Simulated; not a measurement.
Geometry relaxation, with input and output: Al$_{11}$Cu$_{8}$ (part 1 of 2)

Al$_{11}$Cu$_{8}$ (19 atoms in the cell), computed with DFT PBE, scalar-relativistic, plane waves, PAW, no spin polarisation.

The structure was built on a prototype by a generator; it need not be a known phase. It belongs to a series of runs on one base structure; here: 1 of 12 Al atoms taken out at random, relaxed further on a centred mesh. Figures and captions count atoms from 1; the log counts them from 0 in places.

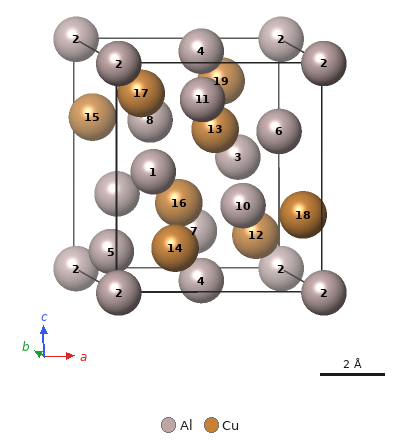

The starting structure (spheres-only view of the cell of the calculation, seen slightly off an axis; atoms are numbered from 1 in the order of the input). An atom can appear more than once, as a periodic image.

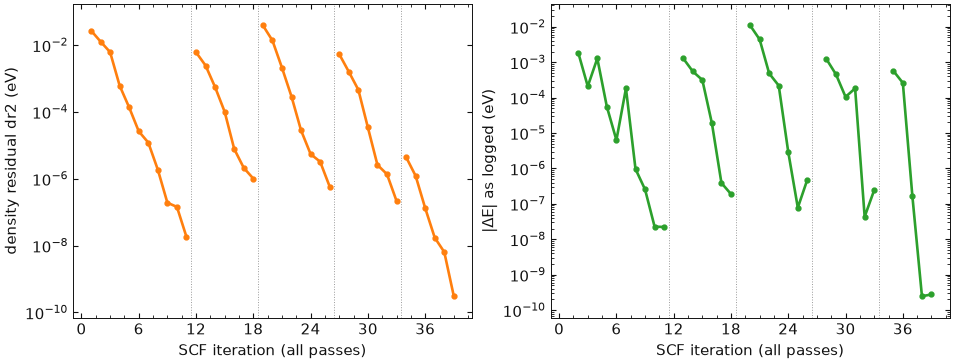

Convergence of the self-consistent field: density residual dr2 and size of the energy change against the SCF iteration. The dotted lines part the SCF passes of the relaxation: geometry steps, rejected trials and re-solves on a re-selected basis. The 5 passes take 6 to 11 iterations each, 39 in all.

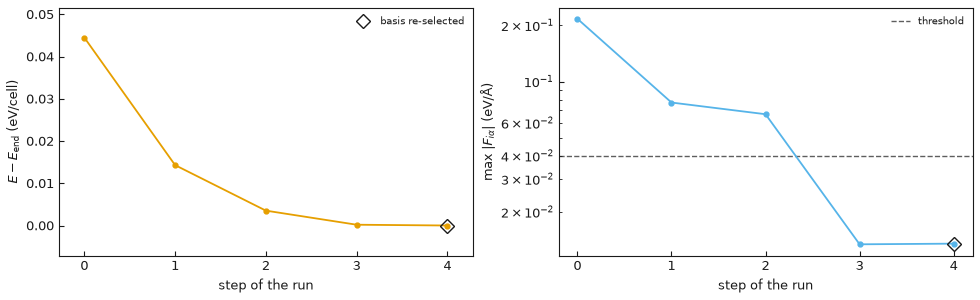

Progress of the relaxation, step by step (the first geometry is step 0 here and step 1 in the log).

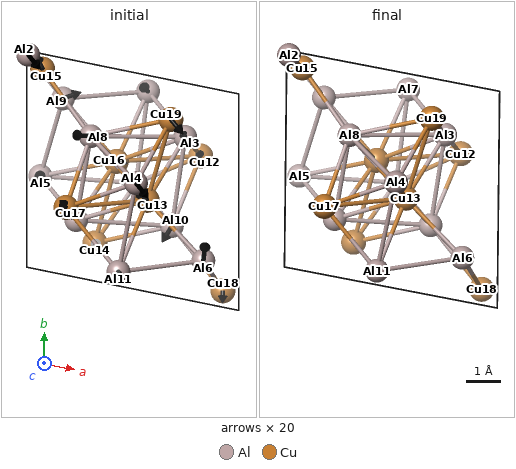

Before (left) and after (right) the relaxation, at one scale (ball-and-stick view of the cell of the calculation, along the c axis). The black arrows give the displacements (without the part carried along by the change of the cell), magnified 20 times. Al6 moves most relative to the cell: 0.058 Å. Largest moves by element: Al 0.058 Å, Cu 0.032 Å. Cell: a = b 6.429 → 6.435 Å (+0.1 %), c 7.241 → 7.202 Å (−0.5 %), γ 101.5° → 100.3°. Volume +0.1 %. Among the contacts that change: Cu13–Cu16 2.847 → 2.787 Å, Al1–Al11 3.135 → 3.087 Å, Al3–Al10 2.936 → 2.984 Å, Al3–Al6 3.068 → 3.115 Å. The space group stays Cm (No. 8). The energy falls by 44.3 meV per cell of the calculation in 3 geometry steps. Largest force component: 0.22 eV/Å at the start, 0.014 eV/Å at the end. The pressure goes from 0.24 to 0.03 GPa. A last SCF at the same geometry on a re-selected plane-wave basis shifts the energy by −0.2 meV per cell of the calculation. (Atoms are counted from 1 in the order of the input.)

The input that produced these results follows, with the program's output.

### Input file
```yaml
crystal:
  lattice:
    - [4.0664560667, 0.0032007868, -4.979779411]
    - [4.0661289124, -0.0032860061, 4.9795105195]
    - [7.38021e-05, -7.24126178, 0.0046172685]
  atoms:
    - { symbol: Al, position: [0.2343401699, 0.2643282096, 0.4962574409] }
    - { symbol: Al, position: [0.0075510829, 0.9828627006, 0.9977793051] }
    - { symbol: Al, position: [0.7478193832, 0.7507665496, 0.5086519716] }
    - { symbol: Al, position: [0.5156795871, 0.4911765705, 0.9977307875] }
    - { symbol: Al, position: [0.0650162245, 0.4337873704, 0.1304524752] }
    - { symbol: Al, position: [0.8334262762, 0.1964491749, 0.6791656492] }
    - { symbol: Al, position: [0.5726410077, 0.9263008957, 0.1670167702] }
    - { symbol: Al, position: [0.3022548145, 0.6652681981, 0.6794105673] }
    - { symbol: Al, position: [0.1717812049, 0.813629693, 0.3417642761] }
    - { symbol: Al, position: [0.6850039846, 0.3267743126, 0.3418389483] }
    - { symbol: Al, position: [0.433195215, 0.065334694, 0.8322052265] }
    - { symbol: Cu, position: [0.8206745305, 0.6777115845, 0.1759091301] }
    - { symbol: Cu, position: [0.5687897588, 0.4223108884, 0.6643660046] }
    - { symbol: Cu, position: [0.322127343, 0.1765095911, 0.1724944313] }
    - { symbol: Cu, position: [0.0761215407, 0.9295935663, 0.6641997577] }
    - { symbol: Cu, position: [0.423170449, 0.572986925, 0.327896328] }
    - { symbol: Cu, position: [0.1857401284, 0.3128730696, 0.832311487] }
    - { symbol: Cu, position: [0.925645803, 0.0756737675, 0.3279633516] }
    - { symbol: Cu, position: [0.6803352044, 0.8182773726, 0.8330852905] }
  symmetry: { detect: false }
basis:
  ecutwfc: 420
kpoints:
  mp_grid: { grid: [3, 3, 3] }
hamiltonian:
  xc: pbe
scf:
  occupations: { method: gaussian, width: 0.1 }
  lower_state_search: "off"
output:
  forces: true
  stress: true
  eigenvalues: true
relax:
  adjacent_minimum: "off"
  f_tol: 0.04
  max_steps: 25
  cell: { stress_tol: 0.3 }
```

Launch command:
```bash
dft run input.yaml --threads 4 --pin off --max-ram 9216MiB --backend cpu --events-out ev --progress --plain --runs-dir out
```

### The program's output
```
Engine: dft, aarch64-unknown-linux-gnu
Pseudopotentials: kind: paw
Pseudopotential: Al, paw, valence charge 3, recommended cutoff 420 eV (normal), Al.paw
Pseudopotential: Cu, paw, valence charge 19, recommended cutoff 420 eV (normal), Cu.paw
Functional definition: PBE
  parameter kappa = 0.804
  parameter beta = 0.06672455060314922
  exchange = pbe_x(kappa = kappa, mu = beta*pi^2/3)
  correlation = pbe_c(beta = beta)
Crystal: 19 atoms, lattice volume = 293.252 Å³
Basis set: ecut = 420 eV, 5741 PW (Γ), exchange–correlation on 90×90×100 points (8 copies of the dense FFT grid, shifted against one another)
Bands: 112, of which v1, the nominal top of the filled ones, is band 93 counted from 1 (92 counted from 0)
Symmetry: 1 space group operations
k-points: 14 of 27 (time reversal used)
Non-local potential: Al, projectors of the file, l = 0: 2, l = 1: 2, l = 2: 1
Non-local potential: Cu, projectors of the file, l = 0: 3, l = 1: 2, l = 2: 3, l = 3: 1
PAW form: soft (Blöchl's): semilocal exchange-correlation on the pseudo side does not see the compensation charge
PAW one-centre angular grid: Al, 110 points (default); XC on 64 Gauss nodes
PAW one-centre angular grid: Cu, 590 points (default); XC on 64 Gauss nodes
Initial density: superposition of atomic densities (neutral atoms: chi_scale 0, normalization atom), corrected by the library's trained network
Initial wavefunctions: pseudopotential atomic-orbital guess
Functional: x = pbe(κ = 0.804, μ = 0.2195149727645171), c = pbe(β = 0.06672455060314922)
SCF iter   1: F=—  HF=-58916.592833 eV  |F-HF|=—  |Δ(HF+E_count)|=         —  Δρ=2.26e-3  dr2=2.74e-2  ethr=1.77e-3  ⟨swp⟩=9.6  Hψ=6926  notcnv=0  defer=12
preconditioner: auto → Kerker (q_TF=auto, 2.527 Å⁻¹)  [metal: Δε(μ)=0.068 eV  Ē_g=7.124 eV  σ=0.100 eV  W_gap=0.36  n_scr=74 (ndim 8)  ℏωp=23.9 eV  f_vac=0.003  D(μ)=5.57/eV (n_scr^D=28)]
SCF iter   2: F=—  HF=-58916.594708 eV  |F-HF|=—  |Δ(HF+E_count)|=   1.88e-3  Δρ=1.47e-3  dr2=1.28e-2  ethr=1.48e-5  ⟨swp⟩=2.0  Hψ=2578  notcnv=0  defer=13
SCF iter   3: F=—  HF=-58916.594500 eV  |F-HF|=—  |Δ(HF+E_count)|=   2.09e-4  Δρ=1.62e-3  dr2=6.18e-3  ethr=6.92e-6  ⟨swp⟩=2.0  Hψ=2136  notcnv=0  defer=13
SCF iter   4: F=—  HF=-58916.593224 eV  |F-HF|=—  |Δ(HF+E_count)|=   1.28e-3  Δρ=3.28e-4  dr2=6.12e-4  ethr=3.34e-6  ⟨swp⟩=2.0  Hψ=2042  notcnv=0  defer=13
SCF iter   5: F=—  HF=-58916.593169 eV  |F-HF|=—  |Δ(HF+E_count)|=   5.55e-5  Δρ=1.24e-4  dr2=1.36e-4  ethr=3.31e-7  ⟨swp⟩=2.6  Hψ=2193  notcnv=0  defer=13
SCF iter   6: F=—  HF=-58916.593175 eV  |F-HF|=—  |Δ(HF+E_count)|=   6.34e-6  Δρ=9.94e-5  dr2=2.64e-5  ethr=7.37e-8  ⟨swp⟩=2.1  Hψ=2186  notcnv=0  defer=13
SCF iter   7: F=—  HF=-58916.592993 eV  |F-HF|=—  |Δ(HF+E_count)|=   1.82e-4  Δρ=6.88e-5  dr2=1.21e-5  ethr=1.42e-8  ⟨swp⟩=2.0  Hψ=2555  notcnv=0  defer=13
SCF iter   8: F=—  HF=-58916.592992 eV  |F-HF|=—  |Δ(HF+E_count)|=   9.66e-7  Δρ=2.53e-5  dr2=1.87e-6  ethr=6.53e-9  ⟨swp⟩=2.6  Hψ=2182  notcnv=0  defer=13
SCF iter   9: F=—  HF=-58916.592992 eV  |F-HF|=—  |Δ(HF+E_count)|=   2.55e-7  Δρ=6.55e-6  dr2=1.92e-7  ethr=1.01e-9  ⟨swp⟩=2.0  Hψ=2111  notcnv=0  defer=13
SCF iter  10: F=—  HF=-58916.592992 eV  |F-HF|=—  |Δ(HF+E_count)|=   2.28e-8  Δρ=8.12e-6  dr2=1.44e-7  ethr=5.41e-11  ⟨swp⟩=10.6  Hψ=7102  notcnv=0
SCF iter  11: F=-58916.592992 eV  HF=-58916.592992 eV  |F-HF|=1.23e-8  |Δ(HF+E_count)|=   2.22e-8  Δρ=2.05e-6  dr2=1.82e-8  ethr=5.41e-11  ⟨swp⟩=2.0  Hψ=4981  notcnv=0
SCF 1 converged in 11 iterations: F = -58916.592992 eV  dr2 = 1.82e-8
  greatest PAW one-centre occupation: 1.000 electrons in one spin orbital (limit 2), on the Cu atom at site 14 (counted from 0), in its partial waves of l = 0
relax step   1: F+E_penalty+E_count = -58916.59299188 eV  Δ(F+E_penalty+E_count) = +0.000e0 eV  max|allowed force component| = 2.171e-1 eV/Å  Δτ_max = 0.0000 Å  P = +0.244 GPa  Ω = 293.252 Å³  (11 SCF iters, dr2 threshold 1.00e-7 eV, accepted)
Crystal: 19 atoms, lattice volume = 293.659 Å³
Basis set: ecut = 420 eV, 5757 PW (Γ), exchange–correlation on 90×90×100 points (8 copies of the dense FFT grid, shifted against one another)
Initial density: handed on by an earlier stage of this run
Initial wavefunctions: those handed on with the density
iter 1 solved again at ethr=3.28e-6 eV; its pass at ethr=3.10e-3 eV (dr2=6.07e-3 eV) is discarded
SCF iter   1: F=—  HF=-58916.625352 eV  |F-HF|=—  |Δ(HF+E_count)|=         —  Δρ=1.41e-3  dr2=6.11e-3  ethr=3.28e-6  ⟨swp⟩=2.3  Hψ=6670  notcnv=0
preconditioner: auto → Kerker (q_TF=auto, 2.526 Å⁻¹)  [metal: Δε(μ)=0.093 eV  Ē_g=7.120 eV  σ=0.100 eV  W_gap=0.42  n_scr=72 (ndim 8)  ℏωp=23.8 eV  f_vac=0.002  D(μ)=4.81/eV (n_scr^D=22)]
SCF iter   2: F=—  HF=-58916.624074 eV  |F-HF|=—  |Δ(HF+E_count)|=   1.28e-3  Δρ=7.53e-4  dr2=2.45e-3  ethr=3.28e-6  ⟨swp⟩=1.0  Hψ=1568  notcnv=0
SCF iter   3: F=—  HF=-58916.623523 eV  |F-HF|=—  |Δ(HF+E_count)|=   5.51e-4  Δρ=4.57e-4  dr2=5.51e-4  ethr=1.32e-6  ⟨swp⟩=2.0  Hψ=2429  notcnv=0
SCF iter   4: F=—  HF=-58916.623209 eV  |F-HF|=—  |Δ(HF+E_count)|=   3.15e-4  Δρ=1.26e-4  dr2=1.01e-4  ethr=2.98e-7  ⟨swp⟩=2.0  Hψ=2233  notcnv=0
SCF iter   5: F=—  HF=-58916.623190 eV  |F-HF|=—  |Δ(HF+E_count)|=   1.90e-5  Δρ=2.60e-5  dr2=7.79e-6  ethr=5.45e-8  ⟨swp⟩=2.0  Hψ=1658  notcnv=0
SCF iter   6: F=—  HF=-58916.623189 eV  |F-HF|=—  |Δ(HF+E_count)|=   3.89e-7  Δρ=2.81e-5  dr2=2.12e-6  ethr=1.03e-9  ⟨swp⟩=8.0  Hψ=6977  notcnv=0
SCF iter   7: F=-58916.623188 eV  HF=-58916.623189 eV  |F-HF|=1.14e-6  |Δ(HF+E_count)|=   1.89e-7  Δρ=2.01e-5  dr2=1.01e-6  ethr=1.03e-9  ⟨swp⟩=5.0  Hψ=5701  notcnv=0
SCF 2 converged in 7 iterations: F = -58916.623188 eV  dr2 = 1.01e-6
relax step   2: F+E_penalty+E_count = -58916.62318780 eV  Δ(F+E_penalty+E_count) = -3.020e-2 eV  max|allowed force component| = 7.716e-2 eV/Å  Δτ_max = 0.0171 Å  P = +0.048 GPa  Ω = 293.659 Å³  energy of the carried Pulay correction = -1.656e-4 eV  (7 SCF iters, dr2 threshold 1.90e-6 eV, accepted)
Crystal: 19 atoms, lattice volume = 293.998 Å³
Basis set: ecut = 420 eV, 5747 PW (Γ), exchange–correlation on 90×90×100 points (8 copies of the dense FFT grid, shifted against one another)
iter 1 solved again at ethr=2.10e-5 eV; its pass at ethr=3.10e-3 eV (dr2=3.89e-2 eV) is discarded
SCF iter   1: F=—  HF=-58916.650057 eV  |F-HF|=—  |Δ(HF+E_count)|=         —  Δρ=4.14e-3  dr2=3.91e-2  ethr=2.10e-5  ⟨swp⟩=2.1  Hψ=6821  notcnv=0
preconditioner: auto → Kerker (q_TF=auto, 2.526 Å⁻¹)  [metal: Δε(μ)=0.070 eV  Ē_g=7.115 eV  σ=0.100 eV  W_gap=0.38  n_scr=80 (ndim 8)  ℏωp=23.8 eV  f_vac=0.002  D(μ)=4.11/eV (n_scr^D=22)]
SCF iter   2: F=—  HF=-58916.639077 eV  |F-HF|=—  |Δ(HF+E_count)|=   1.10e-2  Δρ=2.26e-3  dr2=1.38e-2  ethr=2.10e-5  ⟨swp⟩=1.0  Hψ=1568  notcnv=0
SCF iter   3: F=—  HF=-58916.634668 eV  |F-HF|=—  |Δ(HF+E_count)|=   4.41e-3  Δρ=1.03e-3  dr2=2.11e-3  ethr=7.46e-6  ⟨swp⟩=2.5  Hψ=2622  notcnv=0
SCF iter   4: F=—  HF=-58916.634185 eV  |F-HF|=—  |Δ(HF+E_count)|=   4.83e-4  Δρ=2.47e-4  dr2=2.89e-4  ethr=1.14e-6  ⟨swp⟩=2.0  Hψ=2466  notcnv=0
SCF iter   5: F=—  HF=-58916.633966 eV  |F-HF|=—  |Δ(HF+E_count)|=   2.19e-4  Δρ=5.07e-5  dr2=2.81e-5  ethr=1.56e-7  ⟨swp⟩=2.0  Hψ=1652  notcnv=0
SCF iter   6: F=—  HF=-58916.633963 eV  |F-HF|=—  |Δ(HF+E_count)|=   2.89e-6  Δρ=4.22e-5  dr2=5.49e-6  ethr=1.52e-8  ⟨swp⟩=2.5  Hψ=2260  notcnv=0
SCF iter   7: F=—  HF=-58916.633963 eV  |F-HF|=—  |Δ(HF+E_count)|=   7.82e-8  Δρ=3.75e-5  dr2=3.24e-6  ethr=6.57e-10  ⟨swp⟩=8.4  Hψ=6983  notcnv=0
SCF iter   8: F=-58916.633962 eV  HF=-58916.633962 eV  |F-HF|=5.28e-7  |Δ(HF+E_count)|=   4.86e-7  Δρ=1.31e-5  dr2=5.81e-7  ethr=6.57e-10  ⟨swp⟩=2.9  Hψ=5153  notcnv=0
SCF 3 converged in 8 iterations: F = -58916.633962 eV  dr2 = 5.81e-7
  greatest PAW one-centre occupation: 1.000 electrons in one spin orbital (limit 2), on the Cu atom at site 18 (counted from 0), in its partial waves of l = 0
relax step   3: F+E_penalty+E_count = -58916.63396166 eV  Δ(F+E_penalty+E_count) = -1.077e-2 eV  max|allowed force component| = 6.679e-2 eV/Å  Δτ_max = 0.0708 Å  P = -0.179 GPa  Ω = 293.998 Å³  energy of the carried Pulay correction = -3.037e-4 eV  (8 SCF iters, dr2 threshold 1.21e-6 eV, accepted)
Crystal: 19 atoms, lattice volume = 293.446 Å³
iter 1 solved again at ethr=2.76e-6 eV; its pass at ethr=3.10e-3 eV (dr2=5.11e-3 eV) is discarded
SCF iter   1: F=—  HF=-58916.639253 eV  |F-HF|=—  |Δ(HF+E_count)|=         —  Δρ=1.40e-3  dr2=5.36e-3  ethr=2.76e-6  ⟨swp⟩=2.8  Hψ=6595  notcnv=0
preconditioner: auto → Kerker (q_TF=auto, 2.526 Å⁻¹)  [metal: Δε(μ)=0.066 eV  Ē_g=7.117 eV  σ=0.100 eV  W_gap=0.35  n_scr=72 (ndim 8)  ℏωp=23.8 eV  f_vac=0.002  D(μ)=4.21/eV (n_scr^D=22)]
SCF iter   2: F=—  HF=-58916.638037 eV  |F-HF|=—  |Δ(HF+E_count)|=   1.22e-3  Δρ=6.78e-4  dr2=1.60e-3  ethr=2.76e-6  ⟨swp⟩=2.0  Hψ=2615  notcnv=0
SCF iter   3: F=—  HF=-58916.637585 eV  |F-HF|=—  |Δ(HF+E_count)|=   4.52e-4  Δρ=4.40e-4  dr2=4.61e-4  ethr=8.63e-7  ⟨swp⟩=2.0  Hψ=2710  notcnv=0
SCF iter   4: F=—  HF=-58916.637480 eV  |F-HF|=—  |Δ(HF+E_count)|=   1.05e-4  Δρ=8.38e-5  dr2=3.43e-5  ethr=2.49e-7  ⟨swp⟩=2.0  Hψ=2214  notcnv=0
SCF iter   5: F=—  HF=-58916.637298 eV  |F-HF|=—  |Δ(HF+E_count)|=   1.82e-4  Δρ=2.24e-5  dr2=2.60e-6  ethr=1.85e-8  ⟨swp⟩=2.3  Hψ=2214  notcnv=0
SCF iter   6: F=—  HF=-58916.637298 eV  |F-HF|=—  |Δ(HF+E_count)|=   4.33e-8  Δρ=2.36e-5  dr2=1.37e-6  ethr=1.41e-9  ⟨swp⟩=2.0  Hψ=2317  notcnv=0
SCF iter   7: F=-58916.637297 eV  HF=-58916.637297 eV  |F-HF|=1.80e-7  |Δ(HF+E_count)|=   2.45e-7  Δρ=7.16e-6  dr2=2.17e-7  ethr=1.51e-10  ⟨swp⟩=4.4  Hψ=6343  notcnv=0
SCF 4 converged in 7 iterations: F = -58916.637297 eV  dr2 = 2.17e-7
relax step   4: F+E_penalty+E_count = -58916.63729719 eV  Δ(F+E_penalty+E_count) = -3.336e-3 eV  max|allowed force component| = 1.340e-2 eV/Å  Δτ_max = 0.0261 Å  P = +0.033 GPa  Ω = 293.446 Å³  energy of the carried Pulay correction = -7.895e-5 eV  (7 SCF iters, dr2 threshold 2.79e-7 eV, accepted)
Initial wavefunctions: pseudopotential atomic-orbital guess (no wavefunctions were taken with the density)
iter 1 solved again at ethr=7.19e-7 eV; its pass at ethr=3.10e-3 eV (dr2=1.33e-3 eV) is discarded
SCF iter   1: F=—  HF=-58916.636649 eV  |F-HF|=—  |Δ(HF+E_count)|=         —  Δρ=2.59e-4  dr2=4.46e-6  ethr=7.19e-7  ⟨swp⟩=3.4  Hψ=10754  notcnv=0
preconditioner: auto → Kerker (q_TF=auto, 2.526 Å⁻¹)  [metal: Δε(μ)=0.067 eV  Ē_g=7.123 eV  σ=0.100 eV  W_gap=0.36  n_scr=72 (ndim 8)  ℏωp=23.8 eV  f_vac=0.002  D(μ)=4.20/eV (n_scr^D=22)]
SCF iter   2: F=—  HF=-58916.637222 eV  |F-HF|=—  |Δ(HF+E_count)|=   5.73e-4  Δρ=1.31e-4  dr2=1.22e-6  ethr=2.41e-9  ⟨swp⟩=2.0  Hψ=2756  notcnv=0
SCF iter   3: F=—  HF=-58916.637483 eV  |F-HF|=—  |Δ(HF+E_count)|=   2.61e-4  Δρ=8.88e-6  dr2=1.33e-7  ethr=6.61e-10  ⟨swp⟩=2.1  Hψ=2348  notcnv=0
SCF iter   4: F=—  HF=-58916.637483 eV  |F-HF|=—  |Δ(HF+E_count)|=   1.63e-7  Δρ=1.24e-6  dr2=1.73e-8  ethr=7.20e-11  ⟨swp⟩=2.0  Hψ=2185  notcnv=0
iter 5 did not close the SCF: its close was put off for the readings that it lacked (scf_convergence_deferred on its scf_iter line)
SCF iter   5: F=-58916.637483 eV  HF=-58916.637483 eV  |F-HF|=3.43e-9  |Δ(HF+E_count)|=  2.47e-10  Δρ=7.90e-7  dr2=6.41e-9  ethr=9.36e-12  ⟨swp⟩=1.3  Hψ=1560  notcnv=0
SCF iter   6: F=-58916.637483 eV  HF=-58916.637483 eV  |F-HF|=2.33e-10  |Δ(HF+E_count)|=  2.76e-10  Δρ=3.30e-7  dr2=3.06e-10  ethr=3.47e-12  ⟨swp⟩=4.3  Hψ=5736  notcnv=0
SCF 5 converged in 6 iterations: F = -58916.637483 eV  dr2 = 3.06e-10
relax step   5: F+E_penalty+E_count = -58916.63748298 eV  Δ(F+E_penalty+E_count) = -1.858e-4 eV  max|allowed force component| = 1.351e-2 eV/Å  Δτ_max = 0.0000 Å  P = +0.034 GPa  Ω = 293.446 Å³  stress off target by 1.05e-1 GPa  SCF on the basis re-selected at this cell (its energy is not comparable with the rows above)  (6 SCF iters)
basis re-selected at this cell: Δ(F+E_penalty+E_count) = -1.858e-4 eV, ΔP = +0.002 GPa vs the last step (what re-selecting the basis moved, of the pressure what is left beyond the Pulay correction that the steps carried, after the strain that the cell walked since its last selection, with what the two solves' SCF thresholds leave and, on support functions, any second-order correction that the steps lacked; it is no measure of the basis error at this ecutwfc). This SCF's stress stands 1.05e-1 GPa from its target on what of the cell is left free (relax.cell.stress_tol is 3.00e-1 GPa) and its largest allowed force component is 1.35e-2 eV/Å (relax.f_tol is 4.00e-2 eV/Å): within both
SCF converged after 6 iterations
Free energy (F): -58916.637483 eV
Harris-Foulkes:  -58916.637483 eV  (|F-HF|=2.33e-10)
Internal energy: -58916.616498 eV  (E = F + TS)
E sigma→0 (E₀):  -58916.626990 eV
Entropy (-TS):   -0.020985 eV (-1.104 meV/atom)
Fermi energy:    10.394942 eV
```

The PBE cell relaxation behind this (19 atoms in its input) took 2.1 min (wall time) on 4 threads of Arm Neoverse V1, with a peak memory of 1.1 GiB. The host was shared, and the program was a development build.
